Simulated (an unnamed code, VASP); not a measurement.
# HfC in two plane-wave programs

Aim: how closely do two programs agree when they are given the same cell, functional and k mesh? The cell is generated by rule, not measured, and may not be a known phase. The cell is taken from a series of runs on this material, whose earlier steps may have relaxed or scaled it; both programs get it as it stands.

Main program and level: unnamed code; plane waves, with VASP 6.6.1 beside it; zone-centre phonons at PBEsol.

The structure was built from a prototype and need not be the compound's stable phase.

## 1. Starting point

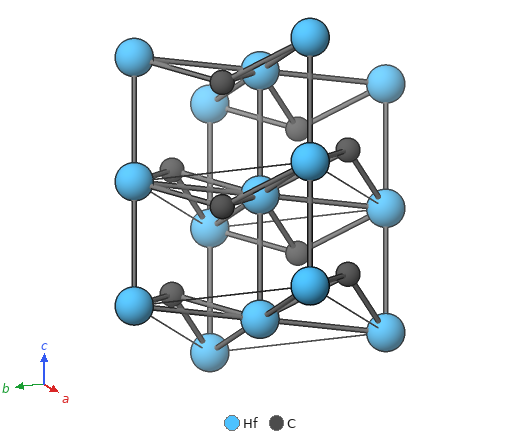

The starting structure, seen from a free direction (hafnium blue, carbon dark grey). 1×1×2 cells are drawn. Some periodic images of atoms are drawn too.

Coordinates:

```cif
data_structure
_symmetry_space_group_name_H-M 'P4/nmm:1'
_symmetry_Int_Tables_number 129
_cell_length_a 4.2481
_cell_length_b 4.2481
_cell_length_c 2.8593
_cell_angle_alpha 90.000
_cell_angle_beta 90.000
_cell_angle_gamma 90.000
_cell_volume 51.60
loop_
_atom_site_label
_atom_site_type_symbol
_atom_site_symmetry_multiplicity
_atom_site_Wyckoff_symbol
_atom_site_fract_x
_atom_site_fract_y
_atom_site_fract_z
_atom_site_occupancy
Hf1 Hf 2 a 0.50000 0.50000 0.00000 1
C1 C 2 c 0.00000 0.50000 0.71855 1
```

## 2. VASP: zone-centre phonons, PBEsol

Second derivatives magnify differences that forces hide, and they need a tight electronic threshold.

Lines of VASP's logs that name or quote its potential files are left out.

INCAR reads:

```
SYSTEM = HfC
PREC = Accurate
ENCUT = 600
EDIFF = 1E-08
NELM = 120
ISMEAR = 1
SIGMA = 0.2
LREAL = .FALSE.
ALGO = Normal
GGA = PS
NBANDS = 20
LASPH = .TRUE.
LORBIT = 11
LWAVE = .FALSE.
LCHARG = .FALSE.
ISIF = 2
IBRION = 8
GGA_COMPAT = .FALSE.
KPAR = 2
```

POSCAR reads:

```
HfC
1.0
    4.2481115977      0.0000000000      0.0000000000
    0.0000000000      4.2481115977      0.0000000000
    0.0000000000      0.0000000000      2.8592715205
Hf C
2 2
Direct
    0.5000000000      0.5000000000      0.0000000000
    0.0000000000      0.0000000000      0.0000000000
    0.0000000000      0.5000000000      0.7185518264
    0.5000000000      0.0000000000      0.2814481736
```

KPOINTS reads:

```
Automatic mesh
0
Gamma
10 10 14
0 0 0
```

PAW data sets: Hf_pv and C (PBE family, release 64).

On the command line:

```console
$ mpirun -np 2 vasp_std
```

Numbers of over 12 decimals in the logs are rounded to 6 here.

Log:

```text
[banner, memory and clock lines left out]
running    2 mpi-ranks, on    1 nodes
 distrk:  each k-point on    1 cores,    2 groups
 distr:  one band on    1 cores,    1 groups

 POSCAR found type information on POSCAR HfC
 POSCAR found :  2 types and       4 ions
|                                                                             |
|               ----> ADVICE to this user running VASP <----                  |
|                                                                             |
|     You enforced a specific xc type in the INCAR file but a different       |
|     [... a line on the potential file left out ...]
|     I HOPE YOU KNOW WHAT YOU ARE DOING!                                     |
|                                                                             |

 LDA part: xc-table for (Slater+PW92), standard interpolation
 POSCAR, INCAR and KPOINTS ok, starting setup
 FFT: planning ... GRIDC
 FFT: planning ... GRID_SOFT
 FFT: planning ... GRID
 WAVECAR not read
 entering main loop
       N       E                     dE             d eps       ncg     rms          rms(c)
DAV:   1     0.987129909855E+02    0.98713E+02   -0.16601E+04  6720   0.151E+03
DAV:   2    -0.391598886272E+02   -0.13787E+03   -0.13270E+03  8516   0.322E+02
DAV:   3    -0.453519115565E+02   -0.61920E+01   -0.61008E+01  8612   0.482E+01
DAV:   4    -0.454294405786E+02   -0.77529E-01   -0.77390E-01  8820   0.571E+00
DAV:   5    -0.454302368769E+02   -0.79630E-03   -0.79598E-03  8396   0.517E-01    0.731E+01
DAV:   6    -0.406050608218E+02    0.48252E+01   -0.50679E+01  7396   0.247E+01    0.555E+01
DAV:   7    -0.401449786640E+02    0.46008E+00   -0.48148E+00  7272   0.961E+00    0.306E+01
DAV:   8    -0.400517477703E+02    0.93231E-01   -0.38527E-01  7860   0.373E+00    0.693E+00
DAV:   9    -0.400365542307E+02    0.15194E-01   -0.14868E-01  7796   0.173E+00    0.326E+00
DAV:  10    -0.400354539504E+02    0.11003E-02   -0.45885E-03  7956   0.398E-01    0.177E+00
DAV:  11    -0.400346164754E+02    0.83748E-03   -0.35645E-03  7604   0.261E-01    0.663E-01
DAV:  12    -0.400346054499E+02    0.11025E-04   -0.19220E-04  8480   0.842E-02    0.590E-02
DAV:  13    -0.400346083581E+02   -0.29082E-05   -0.12888E-05  8168   0.172E-02    0.362E-02
DAV:  14    -0.400346065763E+02    0.17819E-05   -0.68866E-06  7768   0.119E-02    0.157E-03
DAV:  15    -0.400346065865E+02   -0.10268E-07   -0.34731E-07  8020   0.384E-03    0.413E-03
DAV:  16    -0.400346066168E+02   -0.30275E-07   -0.58190E-09  4952   0.588E-04    0.418E-04
DAV:  17    -0.400346066185E+02   -0.17340E-08   -0.10946E-09  4544   0.209E-04
   1 F= -.40034607E+02 E0= -.40034357E+02  d E =-.748358E-03
 Linear response reoptimize wavefunctions to high precision
DAV:   1    -0.400346066210E+02   -0.24779E-08   -0.15770E-10  4636   0.828E-05
DAV:   2    -0.400346066211E+02   -0.37289E-10   -0.20527E-11  4380   0.273E-05
 Linear response DOF=           4
 Linear response progress:
  Degree of freedom:   1/  4
       N       E                     dE             d eps       ncg     rms          rms(c)
RMM:   1    -0.237406973756E+00   -0.23741E+00    0.43319E+00 18437   0.118E+01
RMM:   2    -0.234428270108E+00    0.29787E-02   -0.54033E-02 26286   0.135E+00    0.835E-01
RMM:   3    -0.234427853274E+00    0.41683E-06   -0.30644E-03 32741   0.228E-01    0.446E-01
RMM:   4    -0.234086549039E+00    0.34130E-03   -0.39603E-04 36797   0.863E-02    0.211E-01
RMM:   5    -0.233850344819E+00    0.23620E-03   -0.23894E-05 35892   0.398E-02    0.200E-02
RMM:   6    -0.233817630545E+00    0.32714E-04   -0.34884E-05 37240   0.118E-02    0.421E-03
RMM:   7    -0.233819316765E+00   -0.16862E-05   -0.23616E-05 38353   0.409E-03    0.281E-03
RMM:   8    -0.233817489178E+00    0.18276E-05   -0.66806E-06 38429   0.160E-03    0.122E-03
RMM:   9    -0.233817379641E+00    0.10954E-06   -0.10507E-06 37327   0.844E-04    0.154E-04
RMM:  10    -0.233817348706E+00    0.30935E-07   -0.26596E-06 39922   0.444E-04    0.610E-05
RMM:  11    -0.233817246006E+00    0.10270E-06   -0.13346E-06 40669   0.283E-04    0.409E-05
RMM:  12    -0.233817263602E+00   -0.17595E-07   -0.11731E-06 40362   0.215E-04    0.117E-05
RMM:  13    -0.233817215136E+00    0.48466E-07   -0.37893E-07 39705   0.182E-04    0.565E-06
RMM:  14    -0.233817225513E+00   -0.10377E-07   -0.42298E-07 38411   0.163E-04    0.737E-06
RMM:  15    -0.233817212118E+00    0.13395E-07   -0.18711E-07 36889   0.152E-04    0.228E-06
RMM:  16    -0.233817210168E+00    0.19505E-08   -0.11361E-07 32347   0.146E-04    0.162E-06
RMM:  17    -0.233817209209E+00    0.95892E-09   -0.61283E-08 29955   0.143E-04    0.229E-06
 first order change of Fermi-energy  -0.18280E-04
 force on displaced ion       1 direction 1 : -16.317   0.000   0.000
 Linear response progress:
  Degree of freedom:   2/  4
       N       E                     dE             d eps       ncg     rms          rms(c)
RMM:   1    -0.202942823479E+00   -0.20294E+00    0.39480E+00 12636   0.106E+01
RMM:   2    -0.202313887722E+00    0.62894E-03   -0.35714E-02 17375   0.115E+00    0.530E-01
RMM:   3    -0.201916540106E+00    0.39735E-03   -0.19955E-03 20861   0.187E-01    0.328E-01
RMM:   4    -0.201481536697E+00    0.43500E-03   -0.21334E-04 23971   0.733E-02    0.167E-01
RMM:   5    -0.201186086034E+00    0.29545E-03   -0.36355E-05 24443   0.325E-02    0.852E-03
RMM:   6    -0.201203368810E+00   -0.17283E-04   -0.11506E-05 23271   0.973E-03    0.582E-03
RMM:   7    -0.201203679172E+00   -0.31036E-06    0.95562E-07 25423   0.346E-03    0.326E-03
RMM:   8    -0.201203032661E+00    0.64651E-06   -0.23894E-06 24133   0.115E-03    0.734E-04
RMM:   9    -0.201202774213E+00    0.25845E-06   -0.35528E-06 24622   0.566E-04    0.118E-04
RMM:  10    -0.201202933711E+00   -0.15950E-06   -0.15972E-06 26224   0.315E-04    0.362E-05
RMM:  11    -0.201203071964E+00   -0.13825E-06   -0.10945E-06 26842   0.214E-04    0.535E-05
RMM:  12    -0.201203128853E+00   -0.56888E-07   -0.76952E-07 25392   0.172E-04    0.233E-05
RMM:  13    -0.201203153327E+00   -0.24474E-07   -0.49260E-07 25928   0.153E-04    0.348E-06
RMM:  14    -0.201203157152E+00   -0.38254E-08   -0.31562E-07 24164   0.142E-04    0.256E-06
RMM:  15    -0.201203166198E+00   -0.90462E-08   -0.21721E-07 22600   0.136E-04    0.227E-06
RMM:  16    -0.201203166777E+00   -0.57826E-09   -0.16093E-07 18832   0.133E-04    0.162E-06
RMM:  17    -0.201203162712E+00    0.40648E-08   -0.14048E-07 17751   0.131E-04    0.282E-06
RMM:  18    -0.201203164664E+00   -0.19523E-08   -0.12132E-07 17674   0.130E-04    0.153E-06
RMM:  19    -0.201203166848E+00   -0.21837E-08   -0.98103E-08 18762   0.129E-04    0.627E-07
 first order change of Fermi-energy  -0.11200E-03
 force on displaced ion       1 direction 3 :   0.000   0.000  -1.822
 Linear response progress:
  Degree of freedom:   3/  4
       N       E                     dE             d eps       ncg     rms          rms(c)
RMM:   1    -0.129234815553E+00   -0.12923E+00    0.63012E-02 35855   0.182E+00
RMM:   2    -0.126331329012E+00    0.29035E-02   -0.60626E-03 28531   0.354E-01    0.803E-01
RMM:   3    -0.126354165067E+00   -0.22836E-04   -0.20284E-03 27771   0.215E-01    0.397E-01
RMM:   4    -0.127104345522E+00   -0.75018E-03   -0.70824E-04 28211   0.122E-01    0.660E-02
RMM:   5    -0.127135175731E+00   -0.30830E-04   -0.41792E-05 30241   0.403E-02    0.152E-02
RMM:   6    -0.127126592050E+00    0.85837E-05   -0.27127E-06 31179   0.885E-03    0.470E-03
RMM:   7    -0.127105432691E+00    0.21159E-04   -0.43321E-07 30353   0.356E-03    0.966E-04
RMM:   8    -0.127107828201E+00   -0.23955E-05   -0.26949E-07 32398   0.999E-04    0.577E-04
RMM:   9    -0.127108124393E+00   -0.29619E-06   -0.86876E-08 31729   0.417E-04    0.269E-04
RMM:  10    -0.127109319323E+00   -0.11949E-05   -0.53181E-08 30942   0.234E-04    0.778E-05
RMM:  11    -0.127109207801E+00    0.11152E-06   -0.76401E-09 32979   0.930E-05    0.186E-05
RMM:  12    -0.127109164968E+00    0.42833E-07   -0.33206E-08 33764   0.621E-05    0.883E-06
RMM:  13    -0.127109176151E+00   -0.11183E-07   -0.26314E-08 33146   0.538E-05    0.914E-07
RMM:  14    -0.127109177858E+00   -0.17071E-08   -0.11868E-08 27858   0.495E-05    0.352E-07
 first order change of Fermi-energy   0.10346E-04
 force on displaced ion       3 direction 1 :  -8.233   0.000  -0.001
 Linear response progress:
  Degree of freedom:   4/  4
       N       E                     dE             d eps       ncg     rms          rms(c)
RMM:   1    -0.109148981400E+00   -0.10915E+00   -0.64518E-03 13769   0.145E+00
RMM:   2    -0.105467240232E+00    0.36817E-02   -0.29350E-03 10901   0.260E-01    0.683E-01
RMM:   3    -0.105683884883E+00   -0.21664E-03   -0.81089E-04 10701   0.133E-01    0.366E-01
RMM:   4    -0.106329343962E+00   -0.64546E-03   -0.41199E-04 10309   0.100E-01    0.540E-02
RMM:   5    -0.106282730122E+00    0.46614E-04   -0.41155E-05 11590   0.236E-02    0.207E-02
RMM:   6    -0.106157572119E+00    0.12516E-03   -0.53820E-06 10864   0.106E-02    0.309E-03
RMM:   7    -0.106155482873E+00    0.20892E-05   -0.11936E-06 11385   0.225E-03    0.164E-03
RMM:   8    -0.106149517364E+00    0.59655E-05   -0.93640E-08 11890   0.875E-04    0.276E-04
RMM:   9    -0.106150133193E+00   -0.61583E-06   -0.62202E-08 11987   0.266E-04    0.122E-04
RMM:  10    -0.106150577942E+00   -0.44475E-06   -0.50540E-09 12342   0.116E-04    0.383E-05
RMM:  11    -0.106150554672E+00    0.23271E-07   -0.52772E-09 12997   0.638E-05    0.229E-05
RMM:  12    -0.106150598503E+00   -0.43831E-07   -0.75054E-09 12210   0.525E-05    0.287E-06
RMM:  13    -0.106150601889E+00   -0.33860E-08    0.25669E-10 11541   0.465E-05    0.126E-06
 first order change of Fermi-energy  -0.24324E+00
 force on displaced ion       3 direction 3 :   0.000   0.000  -5.793
 Linear response finished
```

Hardware: 2 MPI ranks of Intel Xeon Platinum 8559C (Emerald Rapids), shared host.

Parts of OUTCAR (step 2):

```text
ion  position               nearest neighbor table
   1  0.500  0.500  0.000-   3 2.27   4 2.27   4 2.27   3 2.27   3 2.96   4 2.96   3 2.96   4 2.96
                             2 3.00   2 3.00   2 3.00   2 3.00
   2  0.000  0.000  0.000-   3 2.27   4 2.27   3 2.27   4 2.27   3 2.96   3 2.96   4 2.96   4 2.96
                             1 3.00   1 3.00   1 3.00   1 3.00
   3  0.000  0.500  0.719-   1 2.27   2 2.27   2 2.27   1 2.27   1 2.96   2 2.96   2 2.96   1 2.96

  LATTYP: Found a simple tetragonal cell.
 ALAT       =     4.2481115977
 C/A-ratio  =     0.6730688342

 Subroutine GETGRP returns: Found 16 space group operations
 (whereof  8 operations were pure point group operations)

The static configuration has the point symmetry D_2d.
 The point group associated with its full space group is D_4h.

 Found    168 irreducible k-points:

   k-points           NKPTS =    168   k-points in BZ     NKDIM =    168   number of bands    NBANDS=     20

   dimension x,y,z NGX =    36 NGY =   36 NGZ =   24
   dimension x,y,z NGXF=    72 NGYF=   72 NGZF=   48

   ENCUT  =  600.0 eV  44.10 Ry    6.64 a.u.   8.48  8.48  5.71*2*pi/ulx,y,z

   NELECT =      28.0000    total number of electrons

 k-points in reciprocal lattice and weights: Automatic mesh
   0.00000000  0.00000000  0.00000000       0.001
   0.10000000  0.00000000  0.00000000       0.003
   0.20000000  0.00000000  0.00000000       0.003
   0.30000000  0.00000000  0.00000000       0.003
   0.40000000  0.00000000  0.00000000       0.003
   0.50000000  0.00000000  0.00000000       0.001
   0.10000000  0.10000000  0.00000000       0.003
   0.20000000  0.10000000  0.00000000       0.006
   0.30000000  0.10000000  0.00000000       0.006
[...]
0.50000000  0.40000000  0.50000000       0.003
   0.50000000  0.50000000  0.50000000       0.001

 average (electrostatic) potential at core
       1 -35.5124       2 -35.5124       3 -48.2685       4 -48.2685

  Total       -0.2598830     -0.2598830     -0.2425266      0.0000000      0.0000000      0.0000000
  in kB       -8.0693992     -8.0693992     -7.5304819      0.0000000      0.0000000      0.0000000
  external PRESSURE =      -7.8897601 kB  Pullay stress =       0.0000000 kB

  energy-cutoff  :      600.00
  volume of cell :       51.60
      direct lattice vectors                 reciprocal lattice vectors
     4.248111598  0.000000000  0.000000000     0.235398712  0.000000000  0.000000000
     0.000000000  4.248111598  0.000000000     0.000000000  0.235398712  0.000000000
     0.000000000  0.000000000  2.859271521     0.000000000  0.000000000  0.349739433

 POSITION                                       TOTAL-FORCE (eV/Angst)
 -----------------------------------------------------------------------------------
      2.12406      2.12406      0.00000         0.000000     -0.000000      0.000000
      0.00000      0.00000      0.00000         0.000000      0.000000      0.000000
      0.00000      2.12406      2.05453         0.000000      0.000000     -0.023021
      2.12406      0.00000      0.80474        -0.000000      0.000000      0.023021
 -----------------------------------------------------------------------------------
    total drift:                                0.000000      0.000000     -0.000000

 Eigenvectors and eigenvalues of the dynamical matrix
 ----------------------------------------------------

   1 f  =   14.684165 THz    92.263333 2PiTHz  489.811037 cm-1    60.728801 meV
             X         Y         Z           dx          dy          dz
      2.124056  2.124056  0.000000     0.025716   -0.076975    0.000000
      0.000000  0.000000  0.000000    -0.025716    0.076975    0.000000
      0.000000  2.124056  2.054535    -0.222579   -0.666237    0.000000
      2.124056  0.000000  0.804737     0.222579    0.666237   -0.000000

   2 f  =   14.684165 THz    92.263333 2PiTHz  489.811037 cm-1    60.728801 meV
             X         Y         Z           dx          dy          dz
      2.124056  2.124056  0.000000     0.076975    0.025716    0.000000
      0.000000  0.000000  0.000000    -0.076975   -0.025716   -0.000000
      0.000000  2.124056  2.054535    -0.666237    0.222579   -0.000000
      2.124056  0.000000  0.804737     0.666237   -0.222579    0.000000

   3 f  =   11.674525 THz    73.353204 2PiTHz  389.420235 cm-1    48.281934 meV
             X         Y         Z           dx          dy          dz
      2.124056  2.124056  0.000000    -0.000000   -0.000000    0.000000
      0.000000  0.000000  0.000000    -0.000000   -0.000000    0.000000
      0.000000  2.124056  2.054535     0.000000    0.000000    0.707107
      2.124056  0.000000  0.804737     0.000000    0.000000   -0.707107

   4 f  =   11.401176 THz    71.635700 2PiTHz  380.302287 cm-1    47.151453 meV
             X         Y         Z           dx          dy          dz
      2.124056  2.124056  0.000000     0.111621   -0.137870    0.000000
      0.000000  0.000000  0.000000     0.111621   -0.137870    0.000000
      0.000000  2.124056  2.054535    -0.430712    0.531996   -0.000000
      2.124056  0.000000  0.804737    -0.430712    0.531996    0.000000

   5 f  =   11.401176 THz    71.635700 2PiTHz  380.302287 cm-1    47.151453 meV
             X         Y         Z           dx          dy          dz
      2.124056  2.124056  0.000000     0.137870    0.111621   -0.000000
      0.000000  0.000000  0.000000     0.137870    0.111621   -0.000000
      0.000000  2.124056  2.054535    -0.531996   -0.430712    0.000000
      2.124056  0.000000  0.804737    -0.531996   -0.430712   -0.000000

   6 f  =   10.302455 THz    64.732232 2PiTHz  343.652896 cm-1    42.607510 meV
             X         Y         Z           dx          dy          dz
      2.124056  2.124056  0.000000     0.000000    0.000000   -0.177516
      0.000000  0.000000  0.000000     0.000000    0.000000   -0.177516
      0.000000  2.124056  2.054535    -0.000000   -0.000000    0.684462
      2.124056  0.000000  0.804737    -0.000000   -0.000000    0.684462

   7 f  =    5.840574 THz    36.697406 2PiTHz  194.820564 cm-1    24.154661 meV
             X         Y         Z           dx          dy          dz
      2.124056  2.124056  0.000000     0.702230   -0.016924   -0.000000
      0.000000  0.000000  0.000000    -0.702230    0.016924    0.000000
      0.000000  2.124056  2.054535     0.081133    0.001955    0.000000
      2.124056  0.000000  0.804737    -0.081133   -0.001955    0.000000

   8 f  =    5.840574 THz    36.697406 2PiTHz  194.820564 cm-1    24.154661 meV
             X         Y         Z           dx          dy          dz
      2.124056  2.124056  0.000000     0.016924    0.702230   -0.000000
      0.000000  0.000000  0.000000    -0.016924   -0.702230    0.000000
      0.000000  2.124056  2.054535     0.001955   -0.081133    0.000000
      2.124056  0.000000  0.804737    -0.001955    0.081133    0.000000

   9 f/i=    0.000551 THz     0.003460 2PiTHz    0.018368 cm-1     0.002277 meV
             X         Y         Z           dx          dy          dz
      2.124056  2.124056  0.000000    -0.000000    0.000000    0.684462
      0.000000  0.000000  0.000000    -0.000000    0.000000    0.684462
      0.000000  2.124056  2.054535    -0.000000    0.000000    0.177516
      2.124056  0.000000  0.804737    -0.000000    0.000000    0.177516

  10 f/i=    0.002692 THz     0.016916 2PiTHz    0.089802 cm-1     0.011134 meV
             X         Y         Z           dx          dy          dz
      2.124056  2.124056  0.000000    -0.673560    0.121859   -0.000000
      0.000000  0.000000  0.000000    -0.673560    0.121859   -0.000000
      0.000000  2.124056  2.054535    -0.174557    0.031580   -0.000000
      2.124056  0.000000  0.804737    -0.174557    0.031580   -0.000000

  11 f/i=    0.002692 THz     0.016916 2PiTHz    0.089802 cm-1     0.011134 meV
             X         Y         Z           dx          dy          dz
      2.124056  2.124056  0.000000     0.121859    0.673560   -0.000000
      0.000000  0.000000  0.000000     0.121859    0.673560   -0.000000
      0.000000  2.124056  2.054535     0.031580    0.174557   -0.000000
      2.124056  0.000000  0.804737     0.031580    0.174557   -0.000000

  12 f/i=    1.303743 THz     8.191660 2PiTHz   43.488190 cm-1     5.391846 meV
             X         Y         Z           dx          dy          dz
      2.124056  2.124056  0.000000     0.000000    0.000000   -0.707107
      0.000000  0.000000  0.000000     0.000000    0.000000    0.707107
      0.000000  2.124056  2.054535     0.000000    0.000000    0.000000
      2.124056  0.000000  0.804737     0.000000    0.000000   -0.000000

 ELASTIC MODULI CONTR FROM IONIC RELAXATION (kBar)
 Direction    XX          YY          ZZ          XY          YZ          ZX
 --------------------------------------------------------------------------------
 XX        -697.0617   -697.0617   -743.1091      0.0000      0.0000     -0.0000
 YY        -697.0617   -697.0617   -743.1091      0.0000      0.0000      0.0000
 ZZ        -743.1091   -743.1091   -792.1984      0.0000      0.0000     -0.0000
 XY           0.0000      0.0000      0.0000      0.0000      0.0000      0.0000
 YZ           0.0000      0.0000      0.0000      0.0000   -117.7897     -0.0000
 ZX          -0.0000      0.0000     -0.0000      0.0000     -0.0000   -127.5861
 --------------------------------------------------------------------------------
```

(Continued in part 2 of 2.)

[Lines on the potential files, build, host, timing and source positions are cut from VASP's logs without a mark.]

[Logs are printed without paths, hosts, clocks, repeated set-up lines and the standing remarks that a program may print on its own settings, such as how far it seeks lower states.]

[Hosts, paths, dates, database ids (printed as entryN), source tags and the programs' standing remarks are cut or masked in the printed files.]
